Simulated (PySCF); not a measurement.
**CH4BFOSi (SMILES O=CB[SiH2]F): levels of theory compared**

We compute a comparison of 6 runs (HF/def2-SVP, HF/6-311G**, B3LYP/6-31G*, B3LYP/6-31+G*, PBE0/6-31+G*, SVWN5/def2-SVPD) of CH4BFOSi. The job is set up through a Python script.

Program for the calculation: PySCF 2.14.0.

## 1. The system as given

CH4BFOSi: 9 atoms, total charge 0, spin state singlet. SMILES: `O=CB[SiH2]F`. The coordinates come from a PBE0-D4/def2-TZVP relaxation. This is one conformer, not always the lowest.

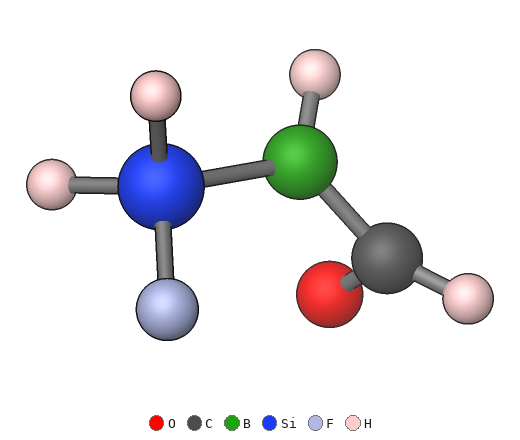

The structure, seen from a chosen angle (oxygen red, carbon dark grey, boron green, silicon blue, fluorine light blue, hydrogen pink).

## 2. Energy and gradient at HF/def2-SVP (run 1)

File calc.py:

```python
from pyscf import gto, scf

system = gto.M(
    atom='''
O     -1.491939     1.474742     3.219715
C     -0.242452     2.725174     1.720407
B      1.186937     0.356591     0.936926
Si    -0.145887    -1.904088    -1.785791
F     -2.571539    -0.659892    -3.136378
H     -0.495864     4.771558     1.471152
H      3.040002    -0.160438     2.119706
H      1.821696    -2.272585    -3.764145
H     -0.933903    -4.418369    -0.814283
''',
    spin=0,
    charge=0,
    basis='def2-svp',
    unit='bohr',
    verbose=3,
    max_memory=1860,
)

mf = scf.RHF(system)
mf.conv_tol = 1e-10
mf.kernel()
if not mf.converged:
    mf = mf.newton().run(mf.mo_coeff, mf.mo_occ)

etot = mf.e_tot
print(f'total energy: {etot:.8f} hartree')
grad = mf.nuc_grad_method().kernel()
mf.analyze()
```

Run with:

```
OMP_NUM_THREADS=1 python calc.py
```

What it wrote:

```text
converged SCF energy = -527.831801214114
[... 15 lines left out ...]
MO #6   energy= -6.15743006642198  occ= 2
[... 10 lines left out ...]
MO #17  energy= -0.659086476195093 occ= 2
[... 10 lines left out ...]
MO #28  energy= 0.2206081694569    occ= 0
[... 10 lines left out ...]
MO #39  energy= 0.544577414748366  occ= 0
[... 10 lines left out ...]
MO #50  energy= 0.922190539551839  occ= 0
[... 10 lines left out ...]
MO #61  energy= 1.56797317739725   occ= 0
[... 10 lines left out ...]
MO #72  energy= 1.94814831655653   occ= 0
[... 10 lines left out ...]
MO #83  energy= 2.86802492161074   occ= 0
[... 10 lines left out ...]
MO #94  energy= 3.9584719261047    occ= 0
[... 10 lines left out ...]
Dipole moment(X, Y, Z, Debye):  2.25291,  1.70130, -0.16277
```

It took 5.7 s on 1 thread of Arm Neoverse V2, shared host; peak memory 0.19 GiB.

## 3. Energy and gradient at HF/6-311G(d,p) (run 2)

File input.py:

```python
from pyscf import gto

mol = gto.M(
    atom='''
O       -0.789500       0.780400       1.703800
C       -0.128300       1.442100       0.910400
B        0.628100       0.188700       0.495800
Si      -0.077200      -1.007600      -0.945000
F       -1.360800      -0.349200      -1.659700
H       -0.262400       2.525000       0.778500
H        1.608700      -0.084900       1.121700
H        0.964000      -1.202600      -1.991900
H       -0.494200      -2.338100      -0.430900
''',
    basis='6-311g**',
    verbose=4,
    max_memory=1860,
)

myscf = mol.RHF()
myscf.conv_tol = 1e-10
myscf.kernel()
if not myscf.converged:
    myscf = myscf.newton().run(myscf.mo_coeff, myscf.mo_occ)

etot = myscf.e_tot
print(f'total energy: {etot:.8f} hartree')
grad = myscf.nuc_grad_method().kernel()
dip = myscf.dip_moment()
pop, q = myscf.mulliken_pop()
```

Run with:

```
OMP_NUM_THREADS=1 python input.py
```

What it wrote:

```text
PySCF version 2.14.0

[... 71 lines left out ...]
converged SCF energy = -528.182131224073
total energy: -528.18213122 hartree
[... 11 lines left out ...]
Dipole moment(X, Y, Z, Debye):  2.34647,  1.59845, -0.12909
[... 132 lines left out ...]
charge of    8H =     -0.20257
```

It took 12 s on 1 thread of Arm Neoverse V2, shared host; peak memory 0.33 GiB.

Runs 3 to 4 aren't shown in full; the table further down has their settings and results.

## 4. Energy and gradient at PBE0/6-31+G(d) (spherical functions) (run 5)

File run.py:

```python
from pyscf import gto, dft

molecule = gto.M(
    atom='''
O     -0.789500     0.780400     1.703800
C     -0.128300     1.442100     0.910400
B      0.628100     0.188700     0.495800
Si    -0.077200    -1.007600    -0.945000
F     -1.360800    -0.349200    -1.659700
H     -0.262400     2.525000     0.778500
H      1.608700    -0.084900     1.121700
H      0.964000    -1.202600    -1.991900
H     -0.494200    -2.338100    -0.430900
''',
    charge=0,
    verbose=4,
    spin=0,
    max_memory=1860,
    basis='6-31+g*',
)

myscf = dft.RKS(molecule, xc='pbe0')
myscf.grids.level = 5
myscf.conv_tol = 1e-10
myscf.kernel()
if not myscf.converged:
    myscf = myscf.newton().run(myscf.mo_coeff, myscf.mo_occ)

e_tot = myscf.e_tot
print('Final energy', e_tot)
grad = myscf.nuc_grad_method().kernel()
myscf.analyze()
```

Run with:

```
OMP_NUM_THREADS=1 python run.py
```

What it wrote:

```text
PySCF version 2.14.0

[... 96 lines left out ...]
Two-electron Energy =                  398.371223864612375
[... 14 lines left out ...]
MO #11  energy= -1.1399520238608   occ= 2
[... 12 lines left out ...]
MO #24  energy= -0.0713816982168214 occ= 0
[... 12 lines left out ...]
MO #37  energy= 0.119058922826356  occ= 0
[... 12 lines left out ...]
MO #50  energy= 0.323103687800233  occ= 0
[... 12 lines left out ...]
MO #63  energy= 0.714256122564931  occ= 0
[... 12 lines left out ...]
MO #76  energy= 1.20374903362073   occ= 0
[... 12 lines left out ...]
MO #89  energy= 1.86285814445688   occ= 0
[... 12 lines left out ...]
MO #102 energy= 3.0102810851449    occ= 0
[... 114 lines left out ...]
Dipole moment(X, Y, Z, Debye):  1.80031,  1.51704,  0.17229
```

It took 41 s on 1 thread of Arm Neoverse V2, shared host; peak memory 1 GiB.

## 5. Energy and gradient at SVWN5/def2-SVPD (run 6)

File geometry.xyz:

```xyz
9

O     -0.789500     0.780400     1.703800
C     -0.128300     1.442100     0.910400
B      0.628100     0.188700     0.495800
Si    -0.077200    -1.007600    -0.945000
F     -1.360800    -0.349200    -1.659700
H     -0.262400     2.525000     0.778500
H      1.608700    -0.084900     1.121700
H      0.964000    -1.202600    -1.991900
H     -0.494200    -2.338100    -0.430900
```

File job.py:

```python
from pyscf import gto, dft

mol = gto.M(
    atom='geometry.xyz',
    basis='def2-svpd',
    spin=0,
    charge=0,
    verbose=3,
    max_memory=1860,
)

myscf = dft.RKS(mol, xc='svwn')
myscf.grids.level = 5
myscf.conv_tol = 1e-10
myscf.kernel()
if not myscf.converged:
    myscf = myscf.newton().run(myscf.mo_coeff, myscf.mo_occ)

e_tot = myscf.e_tot
print('E = %.10f Eh' % e_tot)
grad = myscf.nuc_grad_method().kernel()
myscf.analyze()
```

Run with:

```
OMP_NUM_THREADS=1 python job.py
```

What it wrote:

```text
converged SCF energy = -526.682626500866
[... 15 lines left out ...]
MO #6   energy= -5.05508597174221  occ= 2
[... 16 lines left out ...]
MO #23  energy= -0.258445866300251 occ= 2
[... 16 lines left out ...]
MO #40  energy= 0.152615904472328  occ= 0
[... 16 lines left out ...]
MO #57  energy= 0.31504904559757   occ= 0
[... 16 lines left out ...]
MO #74  energy= 0.518079440735717  occ= 0
[... 16 lines left out ...]
MO #91  energy= 0.820390015853998  occ= 0
[... 16 lines left out ...]
MO #108 energy= 1.42214035034835   occ= 0
[... 16 lines left out ...]
MO #125 energy= 2.03358414081513   occ= 0
[... 16 lines left out ...]
MO #142 energy= 3.54445352732855   occ= 0
[... 10 lines left out ...]
Dipole moment(X, Y, Z, Debye):  1.55499,  1.38561,  0.21709
```

It took 46 s on 1 thread of Arm Neoverse V2, shared host; peak memory 0.96 GiB.

## 6. All runs side by side

```csv
run,level,Cartesian functions,integration grid,energy (Eh),dipole moment (D),HOMO energy (eV),LUMO energy (eV),wall time
1,HF/def2-SVP,no,–,-527.831801,2.83,-11.47,2.32,5.7 s
2,HF/6-311G**,no,–,-528.182131,2.84,-11.41,2.28,12 s
3,B3LYP/6-31G* (Cartesian functions),yes,5,-529.923094,2.17,-7.72,-1.80,34 s
4,B3LYP/6-31+G* (spherical functions),no,5,-529.935359,2.37,-7.98,-2.19,44 s
5,PBE0/6-31+G* (spherical functions),no,5,-529.525649,2.36,-8.20,-1.94,41 s
6,SVWN5/def2-SVPD,no,5,-526.682627,2.09,-7.03,-3.42,46 s
```

## 7. Summary of results

| quantity | value |
| --- | --- |
| run 6: total energy | -526.68263 Eh |
| run 6: dipole moment | 2.09 D |
| run 6: HOMO energy | -7.03 eV |
| run 6: LUMO energy | -3.42 eV |
| run 6: HOMO–LUMO gap | 3.62 eV |
| run 6: largest force on an atom | 1.286 eV/Å |

What this shows: The dipole moment (its size) runs from 2.09 D (SVWN5/def2-SVPD) to 2.84 D (HF/6-311G**). The two ends differ in method and basis. The HOMO–LUMO gap runs from 3.62 eV (SVWN5/def2-SVPD) to 13.78 eV (HF/def2-SVP). Totals of different functionals can't be ranked against each other. All runs together took 3 min, the longest 46 s.
